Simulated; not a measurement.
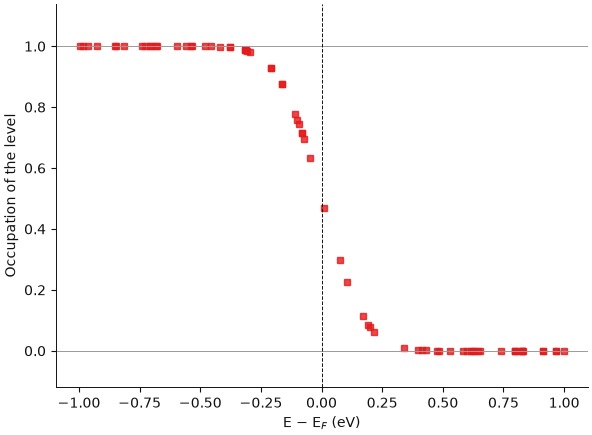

Occupations of the one-electron levels of the k mesh against their energy, from a run on PdS$_{2}$, space group R3m (No. 160), 3 atoms in the cell, 3R (MoS2) bulk type, with the program.

Name the smearing function and its width.

Answer. Gaussian smearing with a width of 0.2 eV. The occupations stay between 0 and 1 and die off fast, as an error function; the slope at the Fermi level is 1/(√π × width).

Is that width safe?

Answer. It is wide: energies, forces and moments pick up smearing errors, and small gaps get partly filled, so it should be reduced or extrapolated to zero width.

Timing: the run behind this (3 atoms in its input) took 2.4 s of wall time on 4 threads of Arm Neoverse V1, with a peak memory of 0.45 GiB. The host was shared, so the time is rough. The program was a development build.
